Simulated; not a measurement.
# Calculations on CH₃AlO and related structures

Part 1: Relaxation

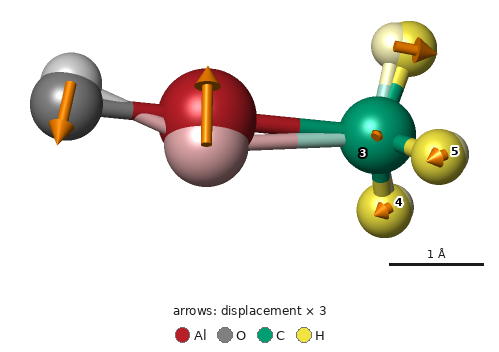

This is a relaxation of CH$_{3}$AlO. The starting structure is drawn faded, the final one solid; orange arrows show the displacements, 3 times their true length. The two geometries are superimposed by the best rigid fit.

Style: ball-and-stick. Shown at a tilt.

It is one of the separated products of a reaction.

Level of theory: RKS PBE0-D4/def2-TZVP.

Input
```yaml
crystal:
  periodic: [false, false, false]
  atoms:
    - {symbol: Al, position_ang: [0.676176, -0.479569, 1.107855]}
    - {symbol: O, position_ang: [1.519281, 0.349355, 2.208739]}
    - {symbol: C, position_ang: [0.256195, -2.126787, 0.150121]}
    - {symbol: H, position_ang: [0.461045, -2.032394, -0.921141]}
    - {symbol: H, position_ang: [-0.799438, -2.397128, 0.254179]}
    - {symbol: H, position_ang: [0.850798, -2.962055, 0.526355]}
basis:
  gaussian: {orbitals: def2-TZVP}
hamiltonian: {xc: pbe0, dispersion: d4}
relax: {f_tol: 0.005, max_steps: 200}
```

Launched with:
```bash
dft run in.yaml --threads 8 --pin off --events-out ev --progress --plain --max-ram 19148MiB
```

### Describe the change and its energy.

Over 6 geometry steps the energy falls by 4.48 kcal/mol. Largest force component: 0.93 eV/Å at the start, 0.0031 eV/Å at the end. The atom that moves furthest after the best rigid fit is Al1 (0.31 Å). By element the largest moves are Al 0.31 Å, O 0.25 Å, H 0.16 Å, C 0.03 Å. Near-neighbour distances that change, for instance: Al1–O2 1.616 → 1.596 Å, Al1–C3 1.951 → 1.935 Å. Among the angles between lasting bonds that change: O2–Al1–C3 151.6° → 180.0°.

Part 2: Relaxation

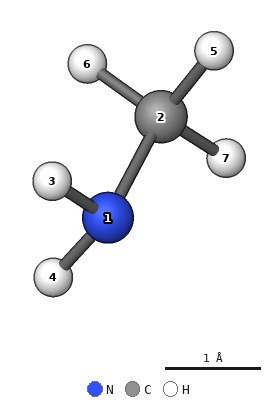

CH5N, before the relaxation. The picture is a ball-and-stick view, seen from a free direction.

It is one of the separated products of a reaction.

These are results of an electronic-structure code, RKS PBE0-D4/def2-TZVP, not measurements.

The input:
```yaml
crystal:
  periodic: [false, false, false]
  atoms:
    - {symbol: N, position_ang: [-0.485610, 1.014855, 0.352752]}
    - {symbol: C, position_ang: [-0.279039, 1.427330, -1.042949]}
    - {symbol: H, position_ang: [-0.078696, 1.688690, 1.006511]}
    - {symbol: H, position_ang: [-1.477180, 0.946191, 0.559934]}
    - {symbol: H, position_ang: [0.789673, 1.555639, -1.217044]}
    - {symbol: H, position_ang: [-0.785129, 2.366453, -1.274423]}
    - {symbol: H, position_ang: [-0.648077, 0.649220, -1.710986]}
basis:
  gaussian: {orbitals: def2-TZVP}
hamiltonian: {xc: pbe0, dispersion: d4}
relax: {f_tol: 0.005, max_steps: 200}
```

Launched with:
```bash
dft run in.yaml --threads 8 --pin off --events-out ev --progress --plain --max-ram 19148MiB
```

### Where does the relaxation end?

H4 moves most after the best rigid fit: 0.044 Å. By element the largest moves are H 0.044 Å, C 0.022 Å, N 0.014 Å. Among the contacts that change: N1–C2 1.470 → 1.453 Å, N1–H3 1.023 → 1.012 Å, C2–H6 1.092 → 1.100 Å. Bond angles that change, for instance: N1–C2–H6 112.2° → 115.4°. After 4 geometry steps the energy has fallen by 0.020 eV. Largest force component: 0.87 eV/Å at the start, 0.0035 eV/Å at the end.

Step by step:

| step | E − E(0), eV | largest force component, eV/Å |
| --- | --- | --- |
| 0 | 0.0000 | 0.8681 |
| 1 | -0.0170 | 0.3747 |
| 2 | -0.0192 | 0.0396 |
| 3 | -0.0196 | 0.0174 |
| 4 | -0.0196 | 0.0035 |

Final geometry:

```xyz
7

N    -0.4724    1.0123    0.3546
C    -0.2817    1.4358   -1.0223
H    -0.1122    1.7083    0.9947
H    -1.4572    0.9073    0.5620
H     0.7872    1.5328   -1.2265
H    -0.7625    2.3871   -1.2939
H    -0.6652    0.6649   -1.6947
```

Part 3: Reaction

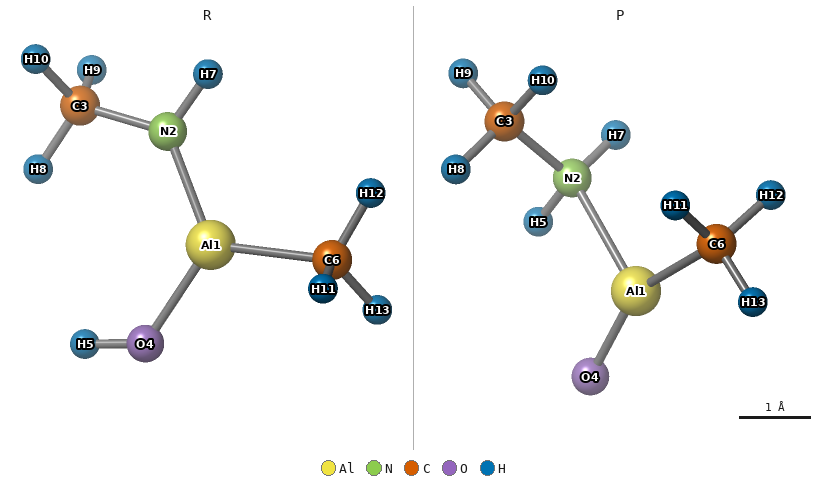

Reactant (R) and product (P) of one elementary step of C2H8AlNO. The picture is a ball-and-stick view, seen from a free direction.

Stationary points at PBE0-D4/def2-TZVP, single-point energies with CCSD(T)/CBS, PBE-D4, wB97M-V (def2-TZVPP where no basis is named). The energies are electronic, without zero-point or thermal terms, and both ends are the minima reached downhill from the saddle, with any fragments still in contact. CCSD(T)/CBS stands for a frozen-core estimate: MP2 correlation extrapolated from def2-TZVPP and def2-QZVPP, CCSD(T) minus MP2 from the smaller set.

Predict the saddle point between them and the barrier.

From R over the saddle to P, a bond forms: N2–H5 (3.23 → 1.20 → 1.02 Å). A bond breaks: O4–H5 (0.95 → 1.43 → 2.41 Å). Bonds that stay but change much: Al1–N2 (1.77 → 1.95 → 2.04 Å). The saddle has one imaginary mode, 1075i cm⁻¹. With CCSD(T)/CBS the barrier is 50.7 kcal/mol from R and 6.9 kcal/mol from P, and P lies 43.8 kcal/mol above R.

```csv
level,barrier from R (kcal/mol),barrier from P (kcal/mol),P less R (kcal/mol)
CCSD(T)/CBS,50.7,6.9,43.8
PBE-D4,42.3,3.5,38.8
wB97M-V,50.4,6.0,44.3
```

Against CCSD(T)/CBS, wB97M-V comes closest on the barrier from R (−0.3 kcal/mol) and PBE-D4 misses most (−8.4 kcal/mol).

The saddle point in the same view, with dashed sticks for the bonds that form or break:

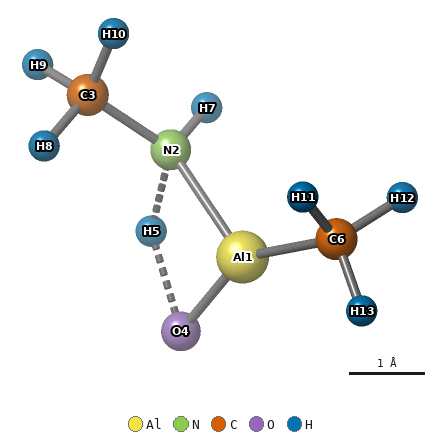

Wall time of the runs, where recorded: PBE-D4/def2-TZVPP (3 runs, 13 atoms), 1.3 to 1.5 s each; wB97M-V/def2-TZVPP (3 runs, 13 atoms), 3.3 to 3.6 s each; PBE0-D4/def2-TZVP relaxation (2 runs, 6 to 7 atoms), 2.2 to 6.5 s each; PBE0-D4/def2-TZVP vibrational analysis (3 runs, 13 atoms), 98 s to 1.8 min each. They ran on 8 threads of virtual AMD Turin. This isn't a like-for-like benchmark. The hosts were shared with other jobs. The program was a development build.
